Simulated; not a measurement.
# Geometry relaxation of CH$_{9}$BN$_{2}$ (part 1 of 2)

System: CH$_{9}$BN$_{2}$.
Method: RKS B3LYP/6-31G*.

The input holds or restrains some coordinates. It belongs to a series of runs on one base structure; here: pulled along the bonds that form and break, towards end A.

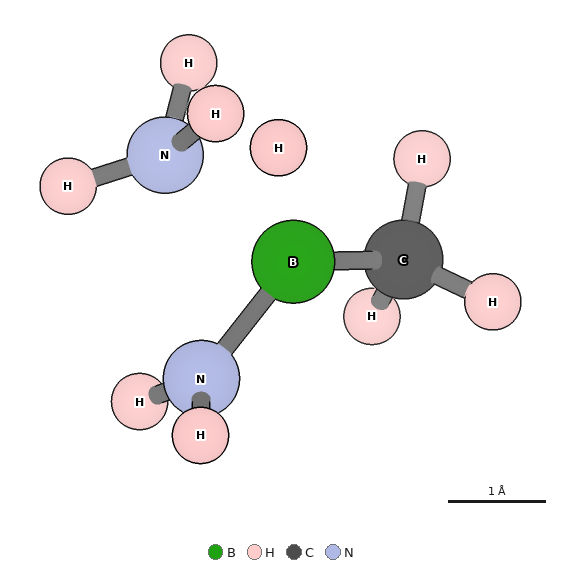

Fig. 1: The input geometry (ball-and-stick view, seen at a tilt). Bond lengths as drawn: B–C 1.60 Å, B–N 1.55 Å, C–H 1.11 Å and H–N 1.06 to 1.30 Å.

Input
```yaml
crystal:
  periodic: [false, false, false]
  atoms:
    - { symbol: B, position_ang: [0.0, 0.0, 0.0] }
    - { symbol: H, position_ang: [0.0, 0.0, 1.54] }
    - { symbol: C, position_ang: [1.3856, 0.0, -0.8] }
    - { symbol: H, position_ang: [1.7152, -1.0462, -0.9702] }
    - { symbol: H, position_ang: [1.2491, 0.508, -1.7774] }
    - { symbol: H, position_ang: [2.1552, 0.5381, -0.2082] }
    - { symbol: "N", position_ang: [-1.3423, 0.0, -0.775] }
    - { symbol: H, position_ang: [-2.0112, -0.8164, -0.6764] }
    - { symbol: H, position_ang: [-1.5914, 0.8164, -1.4036] }
    - { symbol: "N", position_ang: [-0.2314, 1.7403, 0.5833] }
    - { symbol: H, position_ang: [-1.1621, 2.2275, 0.4417] }
    - { symbol: H, position_ang: [0.5667, 2.2503, 1.0593] }
    - { symbol: H, position_ang: [-0.1183, 0.89, 1.5631] }
basis:
  gaussian: { orbitals: "6-31G*" }
hamiltonian:
  xc: b3lyp
relax:
  f_tol: 0.15
  max_steps: 25
  restrain:
    - { distance: [0, 9], at: 2.75, k: 30.0 }
    - { distance: [12, 1], at: 1.86, k: 30.0 }
    - { distance: [0, 1], at: 1.19, k: 30.0 }
    - { distance: [12, 9], at: 1.06, k: 30.0 }
output:
  orbitals: {}
```

Run as:
```bash
dft run input.yaml --threads 1 --pin off --max-ram 2048MiB --backend cpu --events-out ev --progress --plain --runs-dir out
```

The program's output
```
The last accepted step is kept in [file] (removed where the run ends without a failure and the disk answers)
Engine: dft, x86_64-unknown-linux-gnu
Functional definition: B3LYP
  parameter a0 = 0.2
  parameter ax = 0.72
  parameter ac = 0.81
  exchange = (1 - a0 - ax)*slater_x + ax*b88_x + a0*exact_x
  correlation = (1 - ac)*vwn_rpa_c + ac*lyp_c
960 factors; integrals over basis functions are off by at most 5.6e-4 eV
mean field evaluation 1: about -4824.8737 eV, gradient 7.7e1 eV
mean field evaluation 2: about -4805.9568 eV, gradient 1.2e2 eV
mean field evaluation 4: about -4837.0511 eV, gradient 6.2e0 eV
mean field evaluation 8: about -4837.1581 eV, gradient 1.2e-1 eV
mean field evaluation 16: about -4837.1581 eV, gradient 1.5e-5 eV
mean field -4837.15810222 eV, -177.7622815129 hartree, gradient 1.5e-5 eV, S^2 0.000000; 0 other end points of the search recorded, 0 dependent functions left out
the calculation of the forces begins
reference -4837.15830228 eV, -177.7622888652 hartree; 17, 17 occupied and 61, 61 virtual orbitals, 960 factors
relax step   1: F+E_penalty+E_count = -4837.15810222 eV  Δ(F+E_penalty+E_count) = +0.000e0 eV  max|allowed force component| = 3.974e0 eV/Å  E_restraint = 28.74622101 eV  max|allowed force component, restraints' pulls added| = 3.552e1 eV/Å  Δτ_max = 0.0000 Å  (26 SCF iters, accepted)
  distance B 0 - N 9 = 1.8500 Å
  distance H 12 - H 1 = 0.8981 Å
  distance B 0 - H 1 = 1.5400 Å
  distance H 12 - N 9 = 1.3022 Å
these checks for a lower state are left out or cut short: starts, cluster_reference, orbital_swaps, neighbouring_geometries, increment
960 factors; integrals over basis functions are off by at most 7.0e-4 eV
mean field -4838.10130646 eV, -177.7969436296 hartree, gradient 4.7e-5 eV, S^2 0.000000; 0 other end points of the search recorded, 0 dependent functions left out
[... from here on the field's lines of each further geometry are left out, up to the last ...]
relax step   2: F+E_penalty+E_count = -4838.10130646 eV  Δ(F+E_penalty+E_count) = -9.432e-1 eV  max|allowed force component| = 3.540e0 eV/Å  E_restraint = 13.59486137 eV  max|allowed force component, restraints' pulls added| = 2.327e1 eV/Å  Δτ_max = 0.1948 Å  (30 SCF iters, accepted)
relax step   3: F+E_penalty+E_count = -4838.80428978 eV  Δ(F+E_penalty+E_count) = -7.030e-1 eV  max|allowed force component| = 3.853e0 eV/Å  E_restraint = 3.93468041 eV  max|allowed force component, restraints' pulls added| = 9.542e0 eV/Å  Δτ_max = 0.1949 Å  (28 SCF iters, accepted)
relax step   4: F+E_penalty+E_count = -4839.48399406 eV  Δ(F+E_penalty+E_count) = -6.797e-1 eV  max|allowed force component| = 3.736e0 eV/Å  E_restraint = 0.51418606 eV  max|allowed force component, restraints' pulls added| = 3.267e0 eV/Å  Δτ_max = 0.1947 Å  (28 SCF iters, accepted)
relax step   5: F+E_penalty+E_count = -4840.28270418 eV  Δ(F+E_penalty+E_count) = -7.987e-1 eV  max|allowed force component| = 2.107e0 eV/Å  E_restraint = 0.05696489 eV  max|allowed force component, restraints' pulls added| = 2.104e0 eV/Å  Δτ_max = 0.1947 Å  (27 SCF iters, accepted)
relax step   6: F+E_penalty+E_count = -4840.75659251 eV  Δ(F+E_penalty+E_count) = -4.739e-1 eV  max|allowed force component| = 1.954e0 eV/Å  E_restraint = 0.01861127 eV  max|allowed force component, restraints' pulls added| = 1.163e0 eV/Å  Δτ_max = 0.1947 Å  (28 SCF iters, accepted)
relax step   7: F+E_penalty+E_count = -4841.03103576 eV  Δ(F+E_penalty+E_count) = -2.744e-1 eV  max|allowed force component| = 1.682e0 eV/Å  E_restraint = 0.02041820 eV  max|allowed force component, restraints' pulls added| = 8.898e-1 eV/Å  Δτ_max = 0.2000 Å  (26 SCF iters, accepted)
relax step   8: F+E_penalty+E_count = -4841.21114461 eV  Δ(F+E_penalty+E_count) = -1.801e-1 eV  max|allowed force component| = 1.026e0 eV/Å  E_restraint = 0.03084983 eV  max|allowed force component, restraints' pulls added| = 9.021e-1 eV/Å  Δτ_max = 0.1949 Å  (26 SCF iters, accepted)
relax step   9: F+E_penalty+E_count = -4841.25309422 eV  Δ(F+E_penalty+E_count) = -4.195e-2 eV  max|allowed force component| = 9.737e-1 eV/Å  E_restraint = 0.01269670 eV  max|allowed force component, restraints' pulls added| = 2.336e-1 eV/Å  Δτ_max = 0.2000 Å  (25 SCF iters, accepted)
relax step  10: F+E_penalty+E_count = -4841.26524382 eV  Δ(F+E_penalty+E_count) = -1.215e-2 eV  max|allowed force component| = 8.278e-1 eV/Å  E_restraint = 0.01398924 eV  max|allowed force component, restraints' pulls added| = 2.350e-1 eV/Å  Δτ_max = 0.1334 Å  (26 SCF iters, accepted)
the calculation of the forces begins
reference -4841.26977208 eV, -177.9133825933 hartree; 17, 17 occupied and 61, 61 virtual orbitals, 960 factors
relax step  11: F+E_penalty+E_count = -4841.26956170 eV  Δ(F+E_penalty+E_count) = -4.318e-3 eV  max|allowed force component| = 9.111e-1 eV/Å  E_restraint = 0.01274426 eV  max|allowed force component, restraints' pulls added| = 4.929e-2 eV/Å  Δτ_max = 0.0614 Å  (24 SCF iters, accepted)
  distance B 0 - N 9 = 2.7636 Å
  distance H 12 - H 1 = 1.8671 Å
  distance B 0 - H 1 = 1.1950 Å
  distance H 12 - N 9 = 1.0357 Å
960 factors; integrals over basis functions are off by at most 3.8e-4 eV
mean field evaluation 96: about -4841.2696 eV, gradient 2.5e-4 eV
```

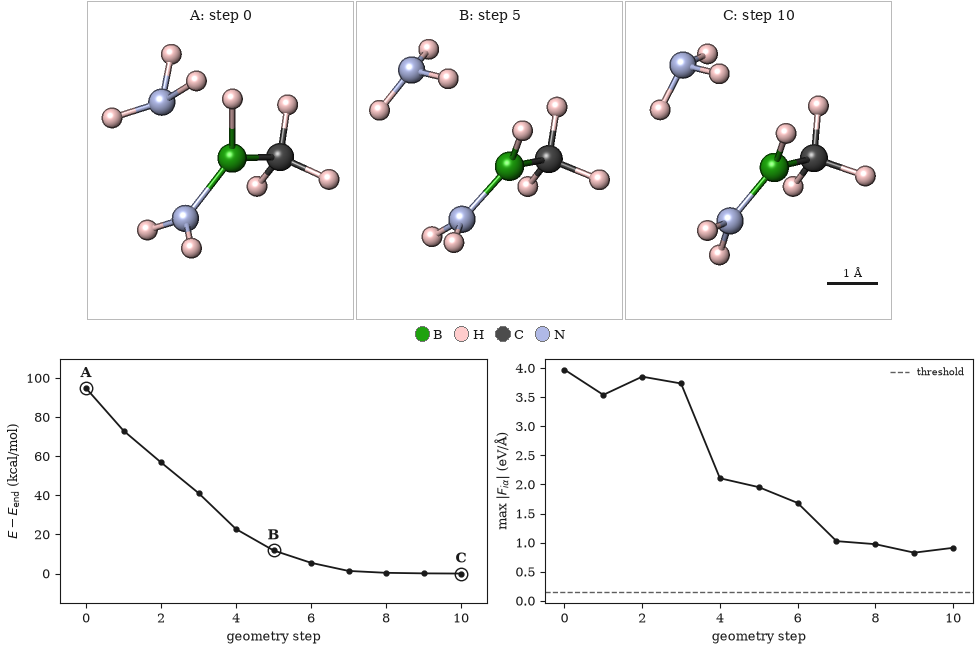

Fig. 2: Frames of the restrained relaxation (ball-and-stick view, seen at a tilt) above the curves, on which the letters mark them (the first geometry is step 0 here and step 1 in the log).

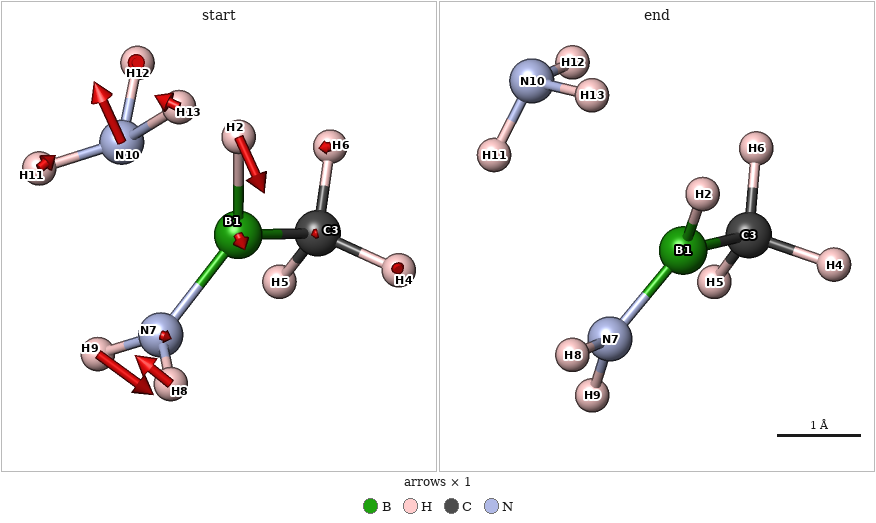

Fig. 3: Before (left) and after (right) the restrained relaxation, at one scale (ball-and-stick view, seen at a tilt). The red arrows give the displacements, at true length. The largest moves after the best rigid fit, 0.85 Å, are those of H9 and N10. Largest moves by element: N 0.85 Å, H 0.85 Å, B 0.22 Å, C 0.09 Å. Distances before and after: B1–H2 1.540 → 1.195 Å, N10–H13 1.302 → 1.036 Å, B1–N7 1.550 → 1.403 Å, N7–H8 1.060 → 1.011 Å. New bonds form: B1–H2 (1.54 → 1.20 Å). Among the angles that change: H12–N10–H13 84.9° → 106.5°, H11–N10–H12 120.0° → 106.7°, H11–N10–H13 118.5° → 105.6°. After 10 geometry steps the energy has fallen by 94.8 kcal/mol. Largest force component: 4 eV/Å at the start, 0.91 eV/Å at the end. (Atoms are counted from 1 in the order of the input.)

```
mean field -4841.26956170 eV, -177.9133748623 hartree, gradient 6.2e-5 eV, S^2 0.000000; 1 other end points of the search recorded, 0 dependent functions left out
the calculation of the forces begins
reference -4841.26977208 eV, -177.9133825933 hartree; 17, 17 occupied and 61, 61 virtual orbitals, 960 factors
Total energy: -4841.26977208 eV, -177.9133825933 hartree
Atom 0 at    -0.069996    -0.190541    -0.085450 Å, force     0.065832    -0.297121    -0.349777 eV/Å
Atom 1 at    -0.122641    -0.552600     1.052193 Å, force    -0.000674    -0.223763     0.084729 eV/Å
Atom 2 at     1.318722     0.048355    -0.802928 Å, force    -0.006654    -0.039959    -0.030092 eV/Å
Atom 3 at     1.797386    -0.928750    -0.967126 Å, force     0.020172     0.000939    -0.012541 eV/Å
Atom 4 at     1.237112     0.535883    -1.783670 Å, force    -0.001761    -0.003034     0.012993 eV/Å
Atom 5 at     2.024261     0.626230    -0.194944 Å, force    -0.009386     0.006455     0.014939 eV/Å
Atom 6 at    -1.280564    -0.149897    -0.792627 Å, force    -0.044652    -0.045512    -0.017563 eV/Å
Atom 7 at    -2.172571    -0.383630    -0.379175 Å, force    -0.001218    -0.017159    -0.011691 eV/Å
Atom 8 at    -1.342841     0.071545    -1.777939 Å, force     0.008789     0.032320     0.006753 eV/Å
Atom 9 at    -0.272409     2.201259     1.284054 Å, force     0.002233    -0.321530     0.487375 eV/Å
Atom 10 at    -0.914757     2.196720     0.495897 Å, force    -0.000110    -0.004215    -0.018904 eV/Å
Atom 11 at     0.649948     2.411103     0.907967 Å, force     0.000853     0.001512    -0.007581 eV/Å
Atom 12 at    -0.236550     1.222323     1.620348 Å, force    -0.033423     0.911067    -0.158640 eV/Å
Dipole moment:    -0.168343    -0.212957    -0.473087 e Å
```

Trajectory as extended XYZ (Å, eV, eV/Å), 11 frames, from step=1 to step=11
```
13
Properties=species:S:1:pos:R:3:forces:R:3 step=1 energy=-4837.15810
B     0.0000    0.0000    0.0000   -2.1189   3.6403  -0.8681
H     0.0000    0.0000    1.5400    0.5220  -3.9738  -1.0119
C     1.3856    0.0000   -0.8000    0.0977  -0.7910   0.9989
H     1.7152   -1.0462   -0.9702    0.2067   0.4513  -0.1478
H     1.2491    0.5080   -1.7774   -0.0653  -0.2327   0.4814
H     2.1552    0.5381   -0.2082   -0.0671  -0.3583  -0.4066
N    -1.3423    0.0000   -0.7750    0.2419  -1.8263   1.2833
H    -2.0112   -0.8164   -0.6764    0.9634   1.7928  -0.6918
H    -1.5914    0.8164   -1.4036    0.3613  -1.6992   1.2699
N    -0.2314    1.7403    0.5833    1.0588   0.8116   1.8613
H    -1.1621    2.2275    0.4417    1.7099  -0.4934   0.5957
H     0.5667    2.2503    1.0593   -1.2575   0.4960  -1.4775
H    -0.1183    0.8900    1.5631   -1.6529   2.1827  -1.8868
13
Properties=species:S:1:pos:R:3:forces:R:3 step=2 energy=-4838.10131
B     0.0019   -0.1145    0.0094   -1.6645   3.0227  -0.0208
H     0.0228   -0.1742    1.4557    0.0589  -2.1818  -2.3825
C     1.3852   -0.0087   -0.7925   -0.2993  -0.3024   0.5133
H     1.7198   -1.0441   -0.9728    0.3567   0.2044  -0.1812
H     1.2473    0.5050   -1.7707   -0.0212  -0.3395   0.5276
H     2.1546    0.5347   -0.2105   -0.0790  -0.3663  -0.2443
N    -1.3373   -0.0154   -0.7626    0.6131  -1.1789   1.0737
H    -2.0082   -0.8061   -0.6828    0.4225   1.3128  -0.3964
H    -1.5849    0.8010   -1.3899    0.5869  -1.8431   1.0170
N    -0.2417    1.8530    0.6508    1.4979  -3.5400   2.7014
H    -1.1618    2.2428    0.4495    0.5454   0.4966   0.8533
H     0.5711    2.2790    1.0596    0.0294   2.3344  -0.7695
H    -0.1537    1.0556    1.5333   -2.0468   2.3813  -2.6916
```

Cost: the B3LYP/6-31G* relaxation behind this (13 atoms in its input) took 23 s of wall time on one thread of Intel Xeon 6975P-C (Granite Rapids), with a peak memory of 0.17 GiB. The host was shared, and the program was a development build.
